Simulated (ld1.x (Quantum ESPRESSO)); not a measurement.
Pseudopotential generation, with input and output: Hf

- system: hafnium (Hf, Z = 72), core [Kr] 4d10 4f14, reference valence 5s2 5p6 5d2 6s2 6p0, valence charge 12.
- method: PAW potential, LDA (PZ), fully relativistic, made with ld1.x (Quantum ESPRESSO) 7.5

Input:
```
 &input
   title='Hf', zed=72., rel=2, dft='PZ', iswitch=3,
   config='[Xe] 4f14 5d2 6s2 6p0', rel_dist='average',
   nld=5, rlderiv=2.60, eminld=-7.0, emaxld=5.0, deld=0.02
 /
 &inputp
   pseudotype=3, lpaw=.true., tm=.true., lloc=-2, rcloc=1.90,
   nlcc=.true., new_core_ps=.true., rcore=1.05,
   which_augfun='BG', rmatch_augfun=1.20,
   file_pseudopw='Hf.UPF', file_wfcaegen='ae.wfc', file_wfcncgen='nc.wfc', file_beta='beta', file_chi='chi', file_wfcusgen='us.wfc'
 /
6
5S  1  0   2.00   0.00  1.45  1.60  0.0
6S  2  0   2.00   0.00  1.45  1.60  0.0
5P  2  1   6.00   0.00  1.95  2.30  0.0
6P  3  1   0.00   0.00  1.95  2.30  0.0
5D  3  2   2.00   0.00  1.85  2.40  0.0
5D  3  2   0.00   0.45  1.85  2.40  0.0
 &test
   configts(1)='5s2 5p6 5d2 6s2 6p0'
 /
```

Hardware: 1 CPU thread, shared host.

Run as:
```bash
ld1.x < Hf.in > Hf.out
```

Log:
```
     Program LD1 v.7.5
     --------------------------- All-electron run ----------------------------

     Hf
     dirac relativistic calculation

     atomic number is 72.00
     dft =PZ   lsd =0 sic =0 latt =0  beta=0.20 tr2=1.0E-14
     Exchange-correlation= PZ
                           (   1   1   0   0   0   0   0)
     mesh =1271 r(mesh) =  99.31870 a.u. xmin = -7.00 dx = 0.01250
     1 Ry =  13.60569312 eV, c = 137.03599908

     n l j   nl                  e(Ry)          e(Ha)          e(eV)
     Spin orbit split results
     1 0 0.5 1S 1( 2.00)     -4788.0821     -2394.0411    -65145.1761
     2 0 0.5 2S 1( 2.00)      -818.4142      -409.2071    -11135.0918
     2 1 0.5 2P 1( 2.00)      -781.8666      -390.9333    -10637.8364
     2 1 1.5 2P 1( 4.00)      -694.3571      -347.1785     -9447.2094
     3 0 0.5 3S 1( 2.00)      -186.4271       -93.2135     -2536.4695
     3 1 0.5 3P 1( 2.00)      -170.1973       -85.0986     -2315.6517
     3 1 1.5 3P 1( 4.00)      -151.4492       -75.7246     -2060.5709
     4 0 0.5 4S 1( 2.00)       -37.5076       -18.7538      -510.3171
     4 1 0.5 4P 1( 2.00)       -30.8615       -15.4308      -419.8922
     4 1 1.5 4P 1( 4.00)       -26.5542       -13.2771      -361.2887
     3 2 1.5 3D 1( 4.00)      -123.8959       -61.9479     -1685.6890
     3 2 2.5 3D 1( 6.00)      -119.8036       -59.9018     -1630.0115
     5 0 0.5 5S 1( 2.00)        -4.9255        -2.4627       -67.0144
     5 1 0.5 5P 1( 2.00)        -3.0384        -1.5192       -41.3391
     5 1 1.5 5P 1( 4.00)        -2.4619        -1.2309       -33.4957
     4 2 1.5 4D 1( 4.00)       -15.6144        -7.8072      -212.4451
     4 2 2.5 4D 1( 6.00)       -14.8256        -7.4128      -201.7131
     4 3 2.5 4F 1( 6.00)        -1.3196        -0.6598       -17.9542
     4 3 3.5 4F 1( 8.00)        -1.1912        -0.5956       -16.2066
     5 2 1.5 5D 1( 0.80)        -0.2319        -0.1160        -3.1553
     5 2 2.5 5D 1( 1.20)        -0.1985        -0.0992        -2.7002
     6 0 0.5 6S 1( 2.00)        -0.3873        -0.1936        -5.2694
     6 1 0.5 6P 1( 0.00)        -0.1302        -0.0651        -1.7709
     6 1 1.5 6P 1( 0.00)        -0.1001        -0.0500        -1.3614
     Averaged results
     1 0     1S 1( 2.00)     -4788.0821     -2394.0411    -65145.1761
     2 0     2S 1( 2.00)      -818.4142      -409.2071    -11135.0918
     2 1     2P 1( 6.00)      -723.5269      -361.7635     -9844.0851
     3 0     3S 1( 2.00)      -186.4271       -93.2135     -2536.4695
     3 1     3P 1( 6.00)      -157.6985       -78.8493     -2145.5978
     4 0     4S 1( 2.00)       -37.5076       -18.7538      -510.3171
     4 1     4P 1( 6.00)       -27.9900       -13.9950      -380.8232
     3 2     3D 1(10.00)      -121.4405       -60.7203     -1652.2825
     5 0     5S 1( 2.00)        -4.9255        -2.4627       -67.0144
     5 1     5P 1( 6.00)        -2.6540        -1.3270       -36.1101
     4 2     4D 1(10.00)       -15.1412        -7.5706      -206.0059
     4 3     4F 1(14.00)        -1.2462        -0.6231       -16.9555
     5 2     5D 1( 2.00)        -0.2118        -0.1059        -2.8823
     6 0     6S 1( 2.00)        -0.3873        -0.1936        -5.2694
     6 1     6P 1( 0.00)        -0.1101        -0.0550        -1.4979

     final scf error:  6.6E-15 reached in  30 iterations

     Etot =  -30177.287522 Ry,  -15088.643761 Ha, -410582.913304 eV

     Ekin =   33754.914757 Ry,   16877.457379 Ha,  459259.011580 eV
     Encl =  -75178.733346 Ry,  -37589.366673 Ha,-1022858.775285 eV
     Eh   =   11847.670821 Ry,    5923.835410 Ha,  161195.773409 eV
     Exc  =    -601.139753 Ry,    -300.569877 Ha,   -8178.923008 eV

     normalization and overlap integrals

     s(1S/1S) =  1.000000  <r> =   0.0190  <r2> =    0.0005  r(max) =   0.0120
     s(2S/2S) =  1.000000  <r> =   0.0798  <r2> =    0.0076  r(max) =   0.0679
     s(2P/2P) =  1.000000  <r> =   0.0661  <r2> =    0.0054  r(max) =   0.0516
     s(2P/2P) =  1.000000  <r> =   0.0739  <r2> =    0.0066  r(max) =   0.0577
     s(3S/3S) =  1.000000  <r> =   0.2084  <r2> =    0.0498  r(max) =   0.1917
     s(3P/3P) =  1.000000  <r> =   0.1982  <r2> =    0.0458  r(max) =   0.1801
     s(3P/3P) =  1.000000  <r> =   0.2126  <r2> =    0.0524  r(max) =   0.1941
     s(4S/4S) =  1.000000  <r> =   0.4684  <r2> =    0.2480  r(max) =   0.4375
     s(4P/4P) =  1.000000  <r> =   0.4747  <r2> =    0.2569  r(max) =   0.4375
     s(4P/4P) =  1.000000  <r> =   0.5079  <r2> =    0.2937  r(max) =   0.4657
     s(3D/3D) =  1.000000  <r> =   0.1864  <r2> =    0.0408  r(max) =   0.1531
     s(3D/3D) =  1.000000  <r> =   0.1908  <r2> =    0.0427  r(max) =   0.1570
     s(5S/5S) =  1.000000  <r> =   1.1354  <r2> =    1.4519  r(max) =   1.0109
     s(5P/5P) =  1.000000  <r> =   1.2664  <r2> =    1.8245  r(max) =   1.1033
     s(5P/5P) =  1.000000  <r> =   1.3785  <r2> =    2.1654  r(max) =   1.1893
     s(4D/4D) =  1.000000  <r> =   0.5287  <r2> =    0.3247  r(max) =   0.4657
     s(4D/4D) =  1.000000  <r> =   0.5403  <r2> =    0.3390  r(max) =   0.4775
     s(4F/4F) =  1.000000  <r> =   0.6707  <r2> =    0.5828  r(max) =   0.4486
     s(4F/4F) =  1.000000  <r> =   0.6836  <r2> =    0.6081  r(max) =   0.4542
     s(5D/5D) =  1.000000  <r> =   2.4188  <r2> =    7.3021  r(max) =   1.6667
     s(5D/5D) =  1.000000  <r> =   2.5483  <r2> =    8.1472  r(max) =   1.7304
     s(6S/6S) =  1.000000  <r> =   3.4255  <r2> =   13.3904  r(max) =   2.8888
     s(6P/6P) =  1.000000  <r> =   4.6915  <r2> =   25.5813  r(max) =   3.8032
     s(6P/6P) =  1.000000  <r> =   5.1694  <r2> =   31.0836  r(max) =   4.1509

     ------------------------ End of All-electron run ------------------------

     --------------------- Generating PAW atomic setup --------------------

      Generating local potential from pseudized AE potential:
      Matching radius rcloc =   1.9000
      Enforcing V''(0)=0 (lloc=-2)

      Local pseudo, rcloc= 1.912 Estimated cut-off energy=     8.77 Ry

      Computing core charge for nlcc:

       r > 1.06 : true rho core
      Core charge pseudized with two Bessel functions
      Integrated core pseudo-charge :  17.82

     Fully relativistic calculation: |psi|^2

     Wfc 5S LC norm =  0.99962647 SC norm =  0.00037350 missing  0.00000004
     Speed at rcutus      0.713 a.u.,  v/c =  0.005202,  (v/c)^2 = -0.00002706

     Wfc 6S LC norm =  0.99995955 SC norm =  0.00003790 missing  0.00000255
     Speed at rcutus      0.347 a.u.,  v/c =  0.002534,  (v/c)^2 =  0.00000642

     Wfc 5P LC norm =  0.99970079 SC norm =  0.00029914 missing  0.00000007
     Speed at rcutus      0.365 a.u.,  v/c =  0.002663,  (v/c)^2 = -0.00000709

     Wfc 5P LC norm =  0.99974572 SC norm =  0.00025390 missing  0.00000039
     Speed at rcutus      0.360 a.u.,  v/c =  0.002629,  (v/c)^2 = -0.00000691

     Wfc 6P LC norm =  0.99997959 SC norm =  0.00001979 missing  0.00000061
     Speed at rcutus      0.358 a.u.,  v/c =  0.002613,  (v/c)^2 =  0.00000683

     Wfc 6P LC norm =  0.99998318 SC norm =  0.00001394 missing  0.00000288
     Speed at rcutus      0.263 a.u.,  v/c =  0.001917,  (v/c)^2 =  0.00000367

     Wfc 5D LC norm =  0.99991169 SC norm =  0.00008824 missing  0.00000008
     Speed at rcutus      0.618 a.u.,  v/c =  0.004509,  (v/c)^2 =  0.00002033

     Wfc 5D LC norm =  0.99991993 SC norm =  0.00007487 missing  0.00000520
     Speed at rcutus      0.628 a.u.,  v/c =  0.004582,  (v/c)^2 =  0.00002099
      Wfc-us  5S rcutus= 1.605  Estimated cut-off energy=    20.65 Ry
      Wfc-us  6S rcutus= 1.605  Estimated cut-off energy=    39.47 Ry
      Wfc-us  5P rcutus= 2.278  Estimated cut-off energy=    16.83 Ry
      Wfc-us  5P rcutus= 2.278  Estimated cut-off energy=    16.55 Ry
      Wfc-us  6P rcutus= 2.278  Estimated cut-off energy=    31.57 Ry
      Wfc-us  6P rcutus= 2.278  Estimated cut-off energy=    30.84 Ry
      Wfc-us  5D rcutus= 2.395  Estimated cut-off energy=    19.91 Ry
      Wfc-us  5D rcutus= 2.395  Estimated cut-off energy=    19.83 Ry
      Wfc-us  5D rcutus= 2.395  Estimated cut-off energy=    23.54 Ry
      Wfc-us  5D rcutus= 2.395  Estimated cut-off energy=    22.85 Ry

     Required augmentation: BG   radius:    1.200000
     Message from routine us2paw:
     WARNING: using Bloechl style augmentation functions is not a good idea, as analytical overlap are not implemented in pwscf: use BESSEL or GAUSS instead.
     Message from routine us2paw:
     WARNING: using Bloechl style augmentation functions is not a good idea, as analytical overlap are not implemented in pwscf: use BESSEL or GAUSS instead.
     Message from routine us2paw:
     WARNING: using Bloechl style augmentation functions is not a good idea, as analytical overlap are not implemented in pwscf: use BESSEL or GAUSS instead.
     Message from routine us2paw:
     WARNING: using Bloechl style augmentation functions is not a good idea, as analytical overlap are not implemented in pwscf: use BESSEL or GAUSS instead.
     Message from routine us2paw:
     WARNING: using Bloechl style augmentation functions is not a good idea, as analytical overlap are not implemented in pwscf: use BESSEL or GAUSS instead.
     Message from routine us2paw:
     WARNING: using Bloechl style augmentation functions is not a good idea, as analytical overlap are not implemented in pwscf: use BESSEL or GAUSS instead.
     Message from routine us2paw:
     WARNING: using Bloechl style augmentation functions is not a good idea, as analytical overlap are not implemented in pwscf: use BESSEL or GAUSS instead.
     Message from routine us2paw:
     WARNING: using Bloechl style augmentation functions is not a good idea, as analytical overlap are not implemented in pwscf: use BESSEL or GAUSS instead.
     Message from routine us2paw:
     WARNING: using Bloechl style augmentation functions is not a good idea, as analytical overlap are not implemented in pwscf: use BESSEL or GAUSS instead.
     Message from routine us2paw:
     WARNING: using Bloechl style augmentation functions is not a good idea, as analytical overlap are not implemented in pwscf: use BESSEL or GAUSS instead.
     Message from routine us2paw:
     WARNING: using Bloechl style augmentation functions is not a good idea, as analytical overlap are not implemented in pwscf: use BESSEL or GAUSS instead.
     Message from routine us2paw:
     WARNING: using Bloechl style augmentation functions is not a good idea, as analytical overlap are not implemented in pwscf: use BESSEL or GAUSS instead.
     Message from routine us2paw:
     WARNING: using Bloechl style augmentation functions is not a good idea, as analytical overlap are not implemented in pwscf: use BESSEL or GAUSS instead.
     Message from routine us2paw:
     WARNING: using Bloechl style augmentation functions is not a good idea, as analytical overlap are not implemented in pwscf: use BESSEL or GAUSS instead.
     Message from routine us2paw:
     WARNING: using Bloechl style augmentation functions is not a good idea, as analytical overlap are not implemented in pwscf: use BESSEL or GAUSS instead.
     Message from routine us2paw:
     WARNING: using Bloechl style augmentation functions is not a good idea, as analytical overlap are not implemented in pwscf: use BESSEL or GAUSS instead.
     Message from routine us2paw:
     WARNING: using Bloechl style augmentation functions is not a good idea, as analytical overlap are not implemented in pwscf: use BESSEL or GAUSS instead.
     Message from routine us2paw:
     WARNING: using Bloechl style augmentation functions is not a good idea, as analytical overlap are not implemented in pwscf: use BESSEL or GAUSS instead.
     Message from routine us2paw:
     WARNING: using Bloechl style augmentation functions is not a good idea, as analytical overlap are not implemented in pwscf: use BESSEL or GAUSS instead.
     Message from routine us2paw:
     WARNING: using Bloechl style augmentation functions is not a good idea, as analytical overlap are not implemented in pwscf: use BESSEL or GAUSS instead.
     Message from routine us2paw:
     WARNING: using Bloechl style augmentation functions is not a good idea, as analytical overlap are not implemented in pwscf: use BESSEL or GAUSS instead.
     Message from routine us2paw:
     WARNING: using Bloechl style augmentation functions is not a good idea, as analytical overlap are not implemented in pwscf: use BESSEL or GAUSS instead.
     Message from routine us2paw:
     WARNING: using Bloechl style augmentation functions is not a good idea, as analytical overlap are not implemented in pwscf: use BESSEL or GAUSS instead.
     Message from routine us2paw:
     WARNING: using Bloechl style augmentation functions is not a good idea, as analytical overlap are not implemented in pwscf: use BESSEL or GAUSS instead.
     Message from routine us2paw:
     WARNING: using Bloechl style augmentation functions is not a good idea, as analytical overlap are not implemented in pwscf: use BESSEL or GAUSS instead.
     Message from routine us2paw:
     WARNING: using Bloechl style augmentation functions is not a good idea, as analytical overlap are not implemented in pwscf: use BESSEL or GAUSS instead.
     Message from routine us2paw:
     WARNING: using Bloechl style augmentation functions is not a good idea, as analytical overlap are not implemented in pwscf: use BESSEL or GAUSS instead.
     Gaussians generated with zeta:    21.972656

 %%%%%%%%%%%%%%%%%%%%%%%%%%%%%%%%%%%%%%%%%%%%%%%%%%%%%%%%%%%%%%%%%%%%%%%%%%%%%%
     Error in routine new_paw_hamiltonian (1):
     negative rho
 %%%%%%%%%%%%%%%%%%%%%%%%%%%%%%%%%%%%%%%%%%%%%%%%%%%%%%%%%%%%%%%%%%%%%%%%%%%%%%

     stopping ...
```

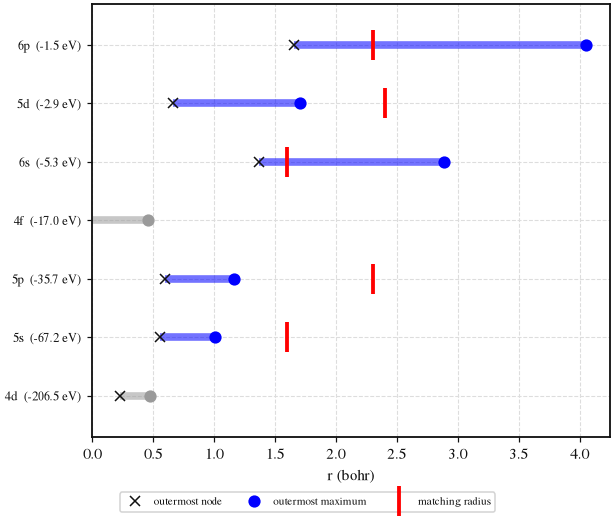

Fig. 1: Outer shells of the all-electron reference atom: each bar runs from the outermost node (or the nucleus) to the outermost maximum of u(r); the tick is the radius chosen for the pseudo-wave. Shells without a tick have no pseudo-wave of their own. Levels, nodes and maxima are from ld1.x, scalar-relativistic.

- Radii against the shells: 5s: 1.60 bohr, outside the maximum; 5p: 2.30 bohr, outside the maximum; 6s: 1.60 bohr, between node and maximum; 5d: 2.40 bohr, outside the maximum; 6p: 2.30 bohr, between node and maximum.

Outcome:

```
quantity                value
 outcome  ended with an error
```

Diagnosis:

The generator stopped with the message “new_paw_hamiltonian: negative rho”. In words: the spherical valence density built from the smooth waves and the augmentation charge turned negative at some radius.

Time and hardware: the calculation behind this lasted 0.29 s of wall time on one thread (processor not recorded).
